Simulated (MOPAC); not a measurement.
**Geometry relaxation, with input and output: C₂H₅OSSi (part 2 of 2)**

Continued. System: C₂H₅OSSi, multiplicity 2. Method: PM6-DH2X, unrestricted, dispersion DH2X, in an applied electric field, COSMO solvent chloroform (MOPAC 23.2.5). The run did not end well. The atoms were displaced at random from an optimised geometry.

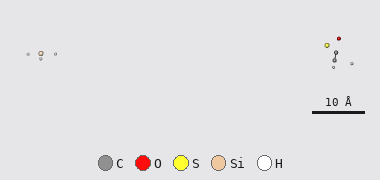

Figure 1. The geometry at step 100 of the log (ball-and-stick view, seen on its broad side).

What the program printed, continued:
```
                    NO POINT LOWER IN ENERGY THAN THE STARTING POINT
                    COULD BE FOUND IN THE LINE MINIMIZATION
 CYCLE:   129 TIME:   0.078 TIME LEFT:  2.00D  GRAD.:  7590.870 HEAT: -25724.05
 CYCLE:   130 TIME:   0.039 TIME LEFT:  2.00D  GRAD.:  5083.709 HEAT: -26344.89
 CYCLE:   131 TIME:   0.031 TIME LEFT:  2.00D  GRAD.:  4015.126 HEAT: -26778.90
 CYCLE:   132 TIME:   0.023 TIME LEFT:  2.00D  GRAD.:  3324.723 HEAT: -27150.00
 CYCLE:   133 TIME:   0.031 TIME LEFT:  2.00D  GRAD.:  2843.023 HEAT: -27507.27
 CYCLE:   134 TIME:   0.023 TIME LEFT:  2.00D  GRAD.:  2362.586 HEAT: -27851.80
 CYCLE:   135 TIME:   0.031 TIME LEFT:  2.00D  GRAD.:  2030.727 HEAT: -28179.96
 CYCLE:   136 TIME:   0.070 TIME LEFT:  2.00D  GRAD.:  1757.115 HEAT: -28490.14
 CYCLE:   137 TIME:   0.031 TIME LEFT:  2.00D  GRAD.:  1530.181 HEAT: -28800.03
 CYCLE:   138 TIME:   0.031 TIME LEFT:  2.00D  GRAD.:  1352.676 HEAT: -29104.05
 CYCLE:   139 TIME:   0.023 TIME LEFT:  2.00D  GRAD.:  1193.109 HEAT: -29420.64
 CYCLE:   140 TIME:   0.031 TIME LEFT:  2.00D  GRAD.:  1069.563 HEAT: -29740.06
 CYCLE:   141 TIME:   0.039 TIME LEFT:  2.00D  GRAD.:   988.771 HEAT: -30041.17
 CYCLE:   142 TIME:   0.023 TIME LEFT:  2.00D  GRAD.:   927.167 HEAT: -30355.00
 CYCLE:   143 TIME:   0.031 TIME LEFT:  2.00D  GRAD.:   902.227 HEAT: -30641.48
 CYCLE:   144 TIME:   0.023 TIME LEFT:  2.00D  GRAD.:   923.364 HEAT: -30940.42
 CYCLE:   145 TIME:   0.078 TIME LEFT:  2.00D  GRAD.:   923.577 HEAT: -30942.95
 CYCLE:   146 TIME:   0.062 TIME LEFT:  2.00D  GRAD.:   923.784 HEAT: -30945.45
 CYCLE:   147 TIME:   0.062 TIME LEFT:  2.00D  GRAD.:   924.181 HEAT: -30949.18
 CYCLE:   148 TIME:   0.062 TIME LEFT:  2.00D  GRAD.:   924.359 HEAT: -30951.56
 CYCLE:   149 TIME:   0.055 TIME LEFT:  2.00D  GRAD.:   924.512 HEAT: -30953.99
 CYCLE:   150 TIME:   0.070 TIME LEFT:  2.00D  GRAD.:   924.662 HEAT: -30956.48
 CYCLE:   151 TIME:   0.055 TIME LEFT:  2.00D  GRAD.:   924.811 HEAT: -30958.89
 CYCLE:   152 TIME:   0.062 TIME LEFT:  2.00D  GRAD.:   924.926 HEAT: -30961.35
 CYCLE:   153 TIME:   0.055 TIME LEFT:  2.00D  GRAD.:   925.068 HEAT: -30963.73
 CYCLE:   154 TIME:   0.070 TIME LEFT:  2.00D  GRAD.:   925.169 HEAT: -30966.18
 CYCLE:   155 TIME:   0.055 TIME LEFT:  2.00D  GRAD.:   925.297 HEAT: -30968.55
 CYCLE:   156 TIME:   0.062 TIME LEFT:  2.00D  GRAD.:   925.387 HEAT: -30970.98
 CYCLE:   157 TIME:   0.055 TIME LEFT:  2.00D  GRAD.:   925.505 HEAT: -30973.33
 CYCLE:   158 TIME:   0.070 TIME LEFT:  2.00D  GRAD.:   925.562 HEAT: -30975.81
 CYCLE:   159 TIME:   0.062 TIME LEFT:  2.00D  GRAD.:   927.586 HEAT: -30978.98
 CYCLE:   160 TIME:   0.062 TIME LEFT:  2.00D  GRAD.:   927.588 HEAT: -30981.41
 CYCLE:   161 TIME:   0.062 TIME LEFT:  2.00D  GRAD.:   927.704 HEAT: -30983.83
 CYCLE:   162 TIME:   0.070 TIME LEFT:  2.00D  GRAD.:   927.780 HEAT: -30986.23
 CYCLE:   163 TIME:   0.070 TIME LEFT:  2.00D  GRAD.:   927.870 HEAT: -30988.40
 CYCLE:   164 TIME:   0.062 TIME LEFT:  2.00D  GRAD.:   927.969 HEAT: -30990.78
 CYCLE:   165 TIME:   0.055 TIME LEFT:  2.00D  GRAD.:   928.072 HEAT: -30993.12
 CYCLE:   166 TIME:   0.055 TIME LEFT:  2.00D  GRAD.:   928.170 HEAT: -30995.45
 CYCLE:   167 TIME:   0.062 TIME LEFT:  2.00D  GRAD.:   928.422 HEAT: -30998.16

                    NO POINT LOWER IN ENERGY THAN THE STARTING POINT
                    COULD BE FOUND IN THE LINE MINIMIZATION
 CYCLE:   168 TIME:   0.055 TIME LEFT:  2.00D  GRAD.:   925.229 HEAT: -30998.16
 CYCLE:   169 TIME:   0.062 TIME LEFT:  2.00D  GRAD.:   891.792 HEAT: -31005.44
 CYCLE:   170 TIME:   0.023 TIME LEFT:  2.00D  GRAD.:   896.351 HEAT: -31030.99
 CYCLE:   171 TIME:   0.031 TIME LEFT:  2.00D  GRAD.:   930.624 HEAT: -31079.51
 CYCLE:   172 TIME:   0.062 TIME LEFT:  2.00D  GRAD.:   930.687 HEAT: -31079.60
 CYCLE:   173 TIME:   0.070 TIME LEFT:  2.00D  GRAD.:   930.768 HEAT: -31079.72
 CYCLE:   174 TIME:   0.055 TIME LEFT:  2.00D  GRAD.:   930.839 HEAT: -31079.84
 CYCLE:   175 TIME:   0.070 TIME LEFT:  2.00D  GRAD.:   930.896 HEAT: -31079.96
 CYCLE:   176 TIME:   0.055 TIME LEFT:  2.00D  GRAD.:   930.962 HEAT: -31080.08
 CYCLE:   177 TIME:   0.070 TIME LEFT:  2.00D  GRAD.:   931.020 HEAT: -31080.20
 CYCLE:   178 TIME:   0.070 TIME LEFT:  2.00D  GRAD.:   931.080 HEAT: -31080.32

                    NO POINT LOWER IN ENERGY THAN THE STARTING POINT
                    COULD BE FOUND IN THE LINE MINIMIZATION
 CYCLE:   179 TIME:   0.062 TIME LEFT:  2.00D  GRAD.:   924.133 HEAT: -31080.32
 CYCLE:   180 TIME:   0.086 TIME LEFT:  2.00D  GRAD.:  1112.965 HEAT: -31086.00
 CYCLE:   181 TIME:   0.062 TIME LEFT:  2.00D  GRAD.:  1112.921 HEAT: -31086.02
 CYCLE:   182 TIME:   0.062 TIME LEFT:  2.00D  GRAD.:  1112.887 HEAT: -31086.08
 CYCLE:   183 TIME:   0.070 TIME LEFT:  2.00D  GRAD.:  1112.800 HEAT: -31086.19
 CYCLE:   184 TIME:   0.070 TIME LEFT:  2.00D  GRAD.:  1112.604 HEAT: -31086.49
 CYCLE:   185 TIME:   0.062 TIME LEFT:  2.00D  GRAD.:  1112.290 HEAT: -31087.18
 CYCLE:   186 TIME:   0.062 TIME LEFT:  2.00D  GRAD.:  1111.829 HEAT: -31088.40
 CYCLE:   187 TIME:   0.070 TIME LEFT:  2.00D  GRAD.:  1111.297 HEAT: -31089.61
 CYCLE:   188 TIME:   0.070 TIME LEFT:  2.00D  GRAD.:  1110.839 HEAT: -31091.18
 CYCLE:   189 TIME:   0.070 TIME LEFT:  2.00D  GRAD.:  1110.391 HEAT: -31092.39
 CYCLE:   190 TIME:   0.062 TIME LEFT:  2.00D  GRAD.:  1109.988 HEAT: -31093.66
 CYCLE:   191 TIME:   0.070 TIME LEFT:  2.00D  GRAD.:  1109.654 HEAT: -31094.94
 CYCLE:   192 TIME:   0.062 TIME LEFT:  2.00D  GRAD.:  1109.249 HEAT: -31095.92
 CYCLE:   193 TIME:   0.070 TIME LEFT:  2.00D  GRAD.:  1108.845 HEAT: -31097.34
 CYCLE:   194 TIME:   0.070 TIME LEFT:  2.00D  GRAD.:  1108.492 HEAT: -31098.69
 CYCLE:   195 TIME:   0.062 TIME LEFT:  2.00D  GRAD.:  1108.104 HEAT: -31099.97
 CYCLE:   196 TIME:   0.070 TIME LEFT:  2.00D  GRAD.:  1108.084 HEAT: -31101.46
 CYCLE:   197 TIME:   0.070 TIME LEFT:  2.00D  GRAD.:  1107.408 HEAT: -31103.00

                    NO POINT LOWER IN ENERGY THAN THE STARTING POINT
                    COULD BE FOUND IN THE LINE MINIMIZATION
 CYCLE:   198 TIME:   0.062 TIME LEFT:  2.00D  GRAD.:  1226.259 HEAT: -31103.00
 CYCLE:   199 TIME:   0.094 TIME LEFT:  2.00D  GRAD.:  1107.394 HEAT: -31103.05
 CYCLE:   200 TIME:   0.078 TIME LEFT:  2.00D  GRAD.:999999.999 HEAT: -31103.07
                    THERE IS NOT ENOUGH TIME FOR ANOTHER CYCLE
                              NOW GOING TO FINAL

          - - - - - - - TIME UP - - - - - - -

           - THE CALCULATION IS BEING DUMPED TO DISK
             RESTART IT USING THE KEYWORD "RESTART"

          CURRENT VALUE OF HEAT OF FORMATION =************
 EPS=4.71 PRECISE CYCLES=200 UHF FIELD=(-0.2,0.5,1.5) GNORM=1 BFGS DOUBLET PM6-DH2X THREADS=1 AUX(PRECISION=6) SYMMETRY
 C2H5OSSi

  C     0.00000000 +0    0.0000000 +0    0.0000000 +0     0     0     0
  C     2.18107152 +1    0.0000000 +0    0.0000000 +0     1     0     0
  O     3.84519314 +1  180.0014869 +1    0.0000000 +0     2     1     0
  S     4.86535504 +1   96.9071373 +1  -71.1155648 +1     2     3     1
 Si    62.95379300 +1  179.8396683 +1   77.1296982 +1     4     2     3
  H     5.25726062 +1   90.2259537 +1  111.0225202 +1     1     2     3
  H     2.08552378 +1   38.7264534 +1 -165.4162848 +1     1     6     2
  H     4.11731224 +1  112.9804132 +1   69.1373821 +1     5     4     2
  H     4.99383227 +1  103.9366416 +1 -162.3998231 +1     5     8     6
  H     3.44211670 +1   46.4212511 +1   47.0714500 +1     5     9     8

 *                    *
 * JOB ENDED NORMALLY *
 *                    *

 TOTAL JOB TIME:             8.97 SECONDS

 == MOPAC DONE ==
```

Trajectory as extended XYZ (Å, eV, eV/Å), 19 of the 200 frames kept, from step=0 to step=199:
```
10
Properties=species:S:1:pos:R:3 step=0 energy=-3.24163
C     0.0000    0.0000    0.0000
C     1.4689    0.0000    0.0000
O     2.0516    1.0646    0.0000
S     2.2604   -1.5758   -0.0948
Si    2.4180   -2.0227   -2.3948
H    -0.5388   -0.8392   -0.0828
H    -0.4797    0.8987    0.3997
H     0.9519   -2.0959   -2.8491
H     3.1185   -3.3233   -2.3313
H     3.1830   -0.9228   -3.0263
10
Properties=species:S:1:pos:R:3 step=11 energy=-26.62739
C     0.0000    0.0000    0.0000
C     1.6917    0.0000    0.0000
O     2.1529    1.2028    0.0000
S     2.2833   -1.5905   -0.0759
Si    3.7649   -1.7372   -9.6509
H    -0.2533   -0.0791   -0.8762
H    -0.1453    0.9907    0.5496
H     2.5367   -1.2120   -9.1955
H     3.7493   -3.0192   -9.0016
H     2.7314   -0.7489   -9.4134
10
Properties=species:S:1:pos:R:3 step=22 energy=-215.29429
C     0.0000    0.0000    0.0000
C     0.7224    0.0000    0.0000
O     1.4011    1.0728    0.0000
S    -0.4131   -1.1053    0.0609
Si   -5.4851  -11.2679   38.9980
H    -1.1428    1.1497   -0.4190
H     0.4091   -0.0377    0.5013
H    -4.1746  -12.5107   40.4855
H    -4.5538  -12.2921   39.3087
H    -4.6486  -12.0843   39.0484
10
Properties=species:S:1:pos:R:3 step=33 energy=-513.15772
C     0.0000    0.0000    0.0000
C     1.3984    0.0000    0.0000
O     2.6161    1.0447    0.0000
S    -0.2468   -1.0584   -0.0442
Si   -5.2763   17.1033   38.9583
H    -1.0929    1.3042   -1.1505
H     0.2475    0.3423    0.9276
H    -5.1540   17.8299   41.5689
H    -4.8174   16.4975   40.2110
H    -4.3751   15.9265   39.3531
10
Properties=species:S:1:pos:R:3 step=44 energy=-536.61067
C     0.0000    0.0000    0.0000
C     1.0484    0.0000    0.0000
O     2.4077    0.9802    0.0000
S    -0.9614   -0.6848   -0.0732
Si   -3.1660   14.4935   41.3888
H    -0.6904    1.1870   -1.8339
H    -0.2312    0.4488    0.5089
H    -2.3350   14.4322   44.1332
H    -2.2701   14.3023   41.7885
H    -2.0053   14.8216   40.1543
10
Properties=species:S:1:pos:R:3 step=55 energy=-717.25485
C     0.0000    0.0000    0.0000
C     1.4359    0.0000    0.0000
O     3.8639    0.0362    0.0000
S     3.1520    2.6925   -0.1749
Si   -3.3712   16.7785   44.3383
H    -0.3182   -0.2008   -2.7768
H    -0.6179    0.5034    0.5109
H    -3.5597   16.7670   41.5503
H    -3.9224   15.1405   43.8562
H    -3.9753   17.9675   46.4739
10
Properties=species:S:1:pos:R:3 step=66 energy=-724.26100
C     0.0000    0.0000    0.0000
C     1.4473    0.0000    0.0000
O     3.8857    0.0014    0.0000
S     3.0936    2.7489   -0.1619
Si   -3.3879   16.8064   44.4872
H    -0.3313   -0.2270   -2.7852
H    -0.6291    0.5022    0.5112
H    -3.6157   16.7926   41.7001
H    -3.8918   15.1321   44.0434
H    -3.9764   17.9934   46.6414
10
Properties=species:S:1:pos:R:3 step=77 energy=-803.17389
C     0.0000    0.0000    0.0000
C     1.4898    0.0000    0.0000
O     4.0630    0.0184    0.0000
S     2.8734    3.0333    0.0382
Si   -3.8387   17.7310   46.6301
H    -0.2804   -0.3674   -2.9376
H    -0.8746    0.4501    0.4446
H    -3.9933   17.6769   43.8291
H    -4.4447   15.9101   46.3625
H    -4.4935   19.1438   48.7478
10
Properties=species:S:1:pos:R:3 step=88 energy=-956.67268
C     0.0000    0.0000    0.0000
C     1.5464    0.0000    0.0000
O     4.3371    0.0526    0.0000
S     2.5713    3.4062    0.5770
Si   -4.6231   19.4718   51.3249
H     0.0113   -0.4622   -3.2552
H    -1.2828    0.0689    0.1148
H    -4.4848   19.1193   48.5530
H    -5.5485   17.4462   51.4104
H    -5.3039   21.2451   53.3359
10
Properties=species:S:1:pos:R:3 step=100 energy=-1036.43562
C     0.0000    0.0000    0.0000
C     1.6252    0.0000    0.0000
O     4.5462    0.0027    0.0000
S     1.7162    3.6397    0.9492
Si  -11.2186   19.9826   53.0794
H    -0.0493   -0.8497   -3.3419
H    -1.4093   -0.0754   -0.0441
H   -10.9201   19.6092   50.2407
H   -11.5632   17.7026   53.6429
H   -12.2495   21.8211   55.0460
10
Properties=species:S:1:pos:R:3 step=111 energy=-1047.98231
C     0.0000    0.0000    0.0000
C     1.6289    0.0000    0.0000
O     4.5571    0.0004    0.0000
S     1.8496    3.6312    0.9936
Si   -4.9651   20.7595   54.0588
H    -0.0513   -0.8937   -3.3470
H    -1.4135   -0.0844   -0.0473
H    -5.0028   20.3569   51.2041
H    -5.1905   18.4474   54.7203
H    -5.7821   22.6086   56.1454
10
Properties=species:S:1:pos:R:3 step=122 energy=-1110.20520
C     0.0000    0.0000    0.0000
C     1.7542    0.0000    0.0000
O     5.1035    0.0117    0.0000
S     1.7476    1.5779    3.9832
Si   -0.3714   11.9539   59.7569
H    -2.0361   -3.4606   -1.9492
H    -1.4663   -0.1751    0.6482
H     2.3085   12.1817   57.9545
H    -3.4400   13.6363   62.1625
H    -1.0088   14.8776   60.2974
10
Properties=species:S:1:pos:R:3 step=133 energy=-1207.76834
C     0.0000    0.0000    0.0000
C     1.9071    0.0000    0.0000
O     5.4698    0.1713    0.0000
S     1.5065    1.3822    4.2902
Si   -3.9565   17.8165   60.5405
H    -1.2200   -3.2022   -3.3230
H    -1.6140   -0.7707   -0.0605
H    -1.0032   16.2466   60.9458
H    -6.4960   21.3687   62.1692
H    -4.6268   18.4038   63.3734
10
Properties=species:S:1:pos:R:3 step=144 energy=-1341.81319
C     0.0000    0.0000    0.0000
C     2.1262    0.0000    0.0000
O     5.9526    0.0081    0.0000
S     1.5454    1.5839    4.5305
Si   -6.1567   21.5307   63.6416
H    -0.0523   -2.1317   -4.7161
H    -1.2821   -0.9589   -1.2823
H    -3.5445   20.3632   65.8386
H    -8.4881   25.4521   65.5664
H    -7.4404   22.1617   66.6878
10
Properties=species:S:1:pos:R:3 step=155 energy=-1343.02865
C     0.0000    0.0000    0.0000
C     2.1280    0.0000    0.0000
O     5.9566    0.0060    0.0000
S     1.5464    1.5854    4.5328
Si   -6.1669   21.5531   63.6748
H    -0.0498   -2.1293   -4.7207
H    -1.2810   -0.9582   -1.2867
H    -3.5566   20.3888   65.8793
H    -8.4974   25.4761   65.6058
H    -7.4532   22.1855   66.7230
10
Properties=species:S:1:pos:R:3 step=166 energy=-1344.20734
C     0.0000    0.0000    0.0000
C     2.1292    0.0000    0.0000
O     5.9596    0.0045    0.0000
S     1.5470    1.5865    4.5351
Si   -6.1754   21.5710   63.7090
H    -0.0479   -2.1281   -4.7244
H    -1.2807   -0.9573   -1.2898
H    -3.5647   20.4105   65.9195
H    -8.5065   25.4954   65.6455
H    -7.4634   22.2049   66.7591
10
Properties=species:S:1:pos:R:3 step=177 energy=-1347.77012
C     0.0000    0.0000    0.0000
C     2.1386    0.0000    0.0000
O     5.9803    0.0011    0.0000
S     1.5541    1.5570    4.5659
Si   -6.1824   21.0216   63.9278
H    -0.0258   -1.9502   -4.8628
H    -1.2711   -0.9071   -1.3742
H    -3.2314   19.6934   66.4341
H    -8.2483   24.8891   66.2993
H    -7.2714   21.5031   67.1381
10
Properties=species:S:1:pos:R:3 step=188 energy=-1348.29383
C     0.0000    0.0000    0.0000
C     2.1631    0.0000    0.0000
O     6.0068    0.0004    0.0000
S     1.5783    1.5622    4.5676
Si   -5.9512   21.9596   63.6451
H    -0.0231   -1.9013   -4.8928
H    -1.2702   -0.8927   -1.3890
H    -9.2761   24.3247   64.1085
H    -4.7021   20.6585   68.2974
H    -5.6021   23.7139   66.5766
10
Properties=species:S:1:pos:R:3 step=199 energy=-1348.75660
C     0.0000    0.0000    0.0000
C     2.1811    0.0000    0.0000
O     6.0263   -0.0001    0.0000
S     1.5960    1.5633    4.5701
Si   -5.9353   21.9552   63.6516
H    -0.0207   -1.8859   -4.9073
H    -1.2691   -0.8885   -1.3962
H    -9.2566   24.3437   64.1167
H    -4.7219   20.6604   68.3195
H    -5.5927   23.7159   66.5894
```

The run was set up as follows.

Input file (c2h5ossi.mop):
```
EPS=4.71 PRECISE CYCLES=200 UHF FIELD=(-0.2,0.5,1.5) GNORM=1 BFGS DOUBLET PM6-DH2X THREADS=1 AUX(PRECISION=6)
C2H5OSSi

C
C 1 r2
O 2 r3 1 a3
S 2 r4 3 a4 1 d4
Si 4 r5 2 a5 3 d5
H 1 r6 2 a6 3 d6
H 1 r7 6 a7 2 d7
H 5 r8 4 a8 2 d8
H 5 r9 8 a9 6 d9
H 5 r10 9 a10 8 d10

r2 1.507770
r3 1.293887
a3 124.994520
r4 1.784224
a4 130.883710
d4 169.957440
r5 2.238241
a5 98.322140
d5 -93.501580
r6 0.890702
a6 125.161670
d6 173.198910
r7 1.204352
a7 124.423920
d7 -154.853920
r8 1.646620
a8 104.128320
d8 -65.273850
r9 1.376726
a9 108.706930
d9 117.519940
r10 1.416354
a10 110.982990
d10 -135.332510
```

Command:
```bash
mopac c2h5ossi.mop
```

Outcome:

| quantity | value |
| --- | --- |
| outcome | not converged |
| basis functions | 35 |
| hardware | 1 thread of Arm Neoverse N1, 98 GiB of memory available, shared host |
| wall time | 9.3 s |
| peak memory | 0.12 GiB |

Diagnosis:

The run did not converge. Its last values aren't those of a finished run.
